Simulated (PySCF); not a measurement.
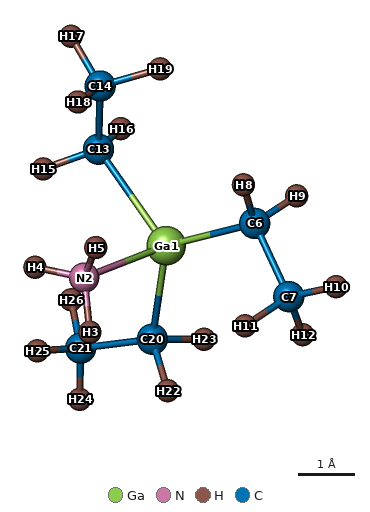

This is the input geometry for a relaxation of C₆H₁₈GaN. The picture is a ball-and-stick view, seen from a free direction.

The start comes from GFN2-xTB. Its atoms were then displaced at random by about 0.03 Å.

The calculation used PBE0-D3(BJ)/def2-SVP geometry optimisation, gas phase in PySCF 2.14.0, density-fitted response routines.

```xyz
26

Ga    0.0674   -0.0785   -0.3480
N    -0.0356   -0.0320    1.9005
H     0.0390   -0.9730    2.2268
H    -0.8009    0.3518    2.2449
H     0.7266    0.5363    2.2402
C     2.0493    0.0351   -0.5796
C     2.7528   -1.3023   -0.1526
H     2.5438    0.8610   -0.0064
H     2.3262    0.2427   -1.5578
H     3.7962   -1.2765   -0.2807
H     2.5170   -1.5157    0.9291
H     2.3354   -2.1232   -0.7123
C    -1.1234    1.7962   -0.6169
C    -0.2772    3.0090   -0.1602
H    -1.9815    1.7039   -0.0018
H    -1.3584    1.9316   -1.6085
H    -0.7906    3.9540   -0.3354
H     0.0348    2.9676    0.8873
H     0.6781    3.0442   -0.7681
C    -1.0741   -1.7675   -0.6036
C    -2.5439   -1.6810   -0.3278
H    -0.5289   -2.6347   -0.0211
H    -0.8692   -2.1074   -1.7162
H    -3.0223   -2.6244   -0.4752
H    -2.6049   -1.4194    0.7499
H    -2.9971   -0.8919   -0.9367
```

> Predict the outcome.

After 13 geometry steps the energy has fallen by 1.309 eV. The atom that moves furthest after the best rigid fit is H26 (0.39 Å). Largest moves by element: H 0.39 Å, C 0.21 Å, N 0.13 Å, Ga 0.12 Å. Among the contacts that change: Ga1–C13 2.237 → 2.002 Å, N2–H4 0.923 → 1.019 Å, C13–H16 1.028 → 1.105 Å, C20–H23 1.181 → 1.105 Å. Bond angles that change, for instance: C20–C21–H25 104.2° → 112.2°, H15–C13–H16 112.7° → 104.8°, C6–Ga1–C20 125.7° → 118.2°.

Step by step:

```json
{"step": "0", "E − E(0), eV": "0.0000"}
{"step": "1", "E − E(0), eV": "-1.2066"}
{"step": "2", "E − E(0), eV": "-1.2762"}
{"step": "3", "E − E(0), eV": "-1.2966"}
{"step": "4", "E − E(0), eV": "-1.2988"}
{"step": "5", "E − E(0), eV": "-1.3007"}
{"step": "6", "E − E(0), eV": "-1.3019"}
{"step": "7", "E − E(0), eV": "-1.3031"}
{"step": "8", "E − E(0), eV": "-1.3043"}
{"step": "9", "E − E(0), eV": "-1.3058"}
{"step": "10", "E − E(0), eV": "-1.3073"}
{"step": "11", "E − E(0), eV": "-1.3084"}
{"step": "12", "E − E(0), eV": "-1.3089"}
{"step": "13", "E − E(0), eV": "-1.3091"}
```

Final geometry:

```xyz
26

Ga    0.0066    0.0030   -0.4128
N    -0.0445   -0.0178    1.7700
H     0.1270   -0.9565    2.1287
H    -0.9509    0.2881    2.1209
H     0.6652    0.5995    2.1628
C     1.9948   -0.0442   -0.6509
C     2.6858   -1.2573   -0.0344
H     2.4332    0.8892   -0.2528
H     2.2006   -0.0133   -1.7358
H     3.7792   -1.2619   -0.1889
H     2.5295   -1.3159    1.0582
H     2.2995   -2.2015   -0.4526
C    -0.9358    1.7456   -0.7024
C    -0.2640    2.9526   -0.0534
H    -1.9810    1.6571   -0.3532
H    -1.0156    1.9092   -1.7919
H    -0.8034    3.8998   -0.2312
H    -0.1830    2.8463    1.0437
H     0.7638    3.0952   -0.4263
C    -1.0248   -1.6824   -0.7368
C    -2.4340   -1.6901   -0.1494
H    -0.4485   -2.5470   -0.3599
H    -1.0806   -1.8336   -1.8298
H    -2.9871   -2.6237   -0.3545
H    -2.4287   -1.5719    0.9494
H    -3.0447   -0.8625   -0.5466
```

After the run, drawn alike:

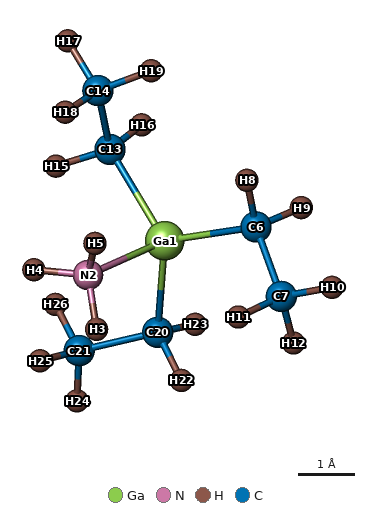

Timing: the PBE0-D3(BJ)/def2-SVP geometry optimisation behind this (26 atoms in its input) took 6.9 min (wall time) on 2 threads of Intel Xeon Platinum 8259CL, with a peak memory of 1.2 GiB. The host was shared, so the time is rough.
